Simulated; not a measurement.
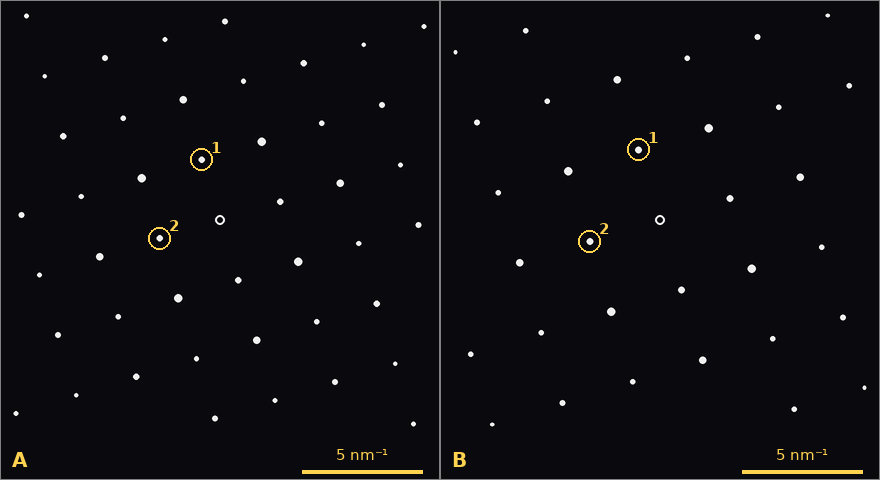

Kinematic electron diffraction patterns (300 kV, B = 0.5 Å², same scale) along [001] of the run's own cell, for the start and the end of one relaxation of Au2Br with the program, DFT PBE, scalar-relativistic, plane waves, PAW. k mesh 8×8×6. The start is a generated model structure, and the relaxation ends in the nearest stationary point of its symmetry, not necessarily the ground state. Spot 1 is -1 -1 0 and spot 2 is 1 -1 0 in both.

Start structure:

```
CELL_PARAMETERS angstrom
4.62073 0.00000 0.00000
0.00000 4.62073 0.00000
0.00000 0.00000 6.65207
ATOMIC_POSITIONS crystal
Au 0.00000 0.50000 0.20300
Au 0.00000 0.50000 0.70300
Au 0.50000 0.00000 0.29700
Au 0.50000 0.00000 0.79700
Br 0.00000 0.00000 0.00000
Br 0.50000 0.50000 0.50000
```

> Which pattern belongs to the start structure, and which to the relaxed one?

B is the start: its cell gives d(1) = 3.267 Å, d(2) = 3.267 Å and an angle of 90.0°. A is the relaxed structure, with d(1) = 3.812 Å (+16.7 %), d(2) = 3.812 Å (+16.7 %) and 90.0°.

> Summarise the relaxation behind the change.

The volume changed by +11.3 % to 26.34 Å³ an atom; with the mean shift removed, the atoms moved by up to 1.61 Å relative to the cell; the space group went from P4_2/nmc (No. 137) to I4/mmm (No. 139); the free energy fell by 270 meV an atom. Relaxed cell: a = 5.391 Å, b = 5.391 Å, c = 5.438 Å, α = 90.00°, β = 90.00°, γ = 90.00°.

Run time: the PBE cell relaxation behind this (6 atoms in its input) took 4.7 min of wall time on one thread of Intel Xeon 6975P-C (Granite Rapids), with a peak memory of 0.66 GiB. Command: `dft run input.yaml --threads 1 --pin off --max-ram 2560MiB --backend cpu --events-out ev --progress --plain --runs-dir out`. The host was shared, and the program was a development build.
